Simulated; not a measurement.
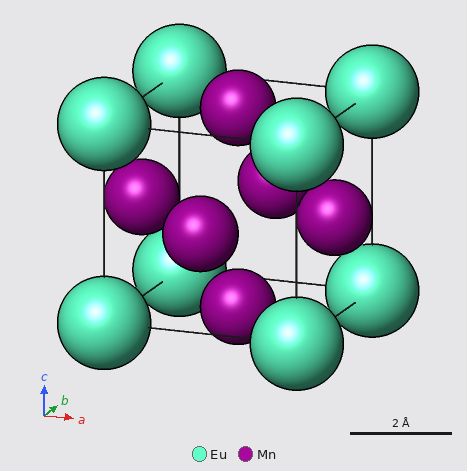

The image is a spheres-only drawing of a crystal, viewed slightly off an axis. The conventional unit cell is outlined; an atom on or near a face, edge or corner is repeated at each equivalent position.

EuMn₃, Cu₃Au (L1₂) type, space group Pm-3m (No. 221), a = 4.126 Å, b = 4.126 Å, c = 4.126 Å, α = 90.00°, β = 90.00°, γ = 90.00°. It goes back to a structure type filled with these elements by a generator (whether the compound takes this form wasn't checked). The cell was then set to another volume. It was run through an electronic-structure code as a DFT input.

This one geometry was computed with an electronic-structure code (DFT, plane waves, PAW) at five levels of theory: PBE, PBEsol, LDA, r2SCAN and PBE with spin-orbit coupling.

Q: Which level gives the highest pressure at this volume, and what does that say about its equilibrium volume?

A: Highest: r2SCAN (3.3 GPa), which points to the largest equilibrium volume. Lowest, with the smallest volume: LDA (-9.9 GPa). Levels within 0.5 GPa of each other can't be told apart.

Q: How does the band gap change with the level of theory?

A: All levels give a metal.

Q: Collect the results in a table.

A:
| level | cutoff (eV) | k-mesh of the run's cell | gap (eV) | pressure (GPa) | absolute moment (μB/atom) |
| --- | --- | --- | --- | --- | --- |
| PBE | 420 | 8×8×8 | metal | 0.0 | 4.32 |
| PBEsol | 420 | 8×8×8 | metal | -5.1 | 4.30 |
| LDA | 420 | 8×8×8 | metal | -9.9 | 4.23 |
| r2SCAN | 500 | 8×8×8 | metal | 3.3 | 4.62 |
| PBE with spin-orbit coupling | 420 | 8×8×8 | metal | -0.3 | 4.30 |

Gaps are taken on the k-mesh, the band path or extra points of each run.

Wall-clock times with 4 atoms in the input: LDA single point, 12 s; PBEsol single point, 16 s; PBE single point, 18 s; r2SCAN single point, 44 s; PBE single point with spin-orbit coupling, 4.5 min. They ran on 2 threads of Arm Neoverse V1. Launch command: `dft run input.yaml --threads 2 --pin off --max-ram 2662MiB --backend cpu --events-out ev --progress --plain --runs-dir out`. The times give a sense of scale, and aren't a controlled comparison. The hosts were shared, and the program was a development build.
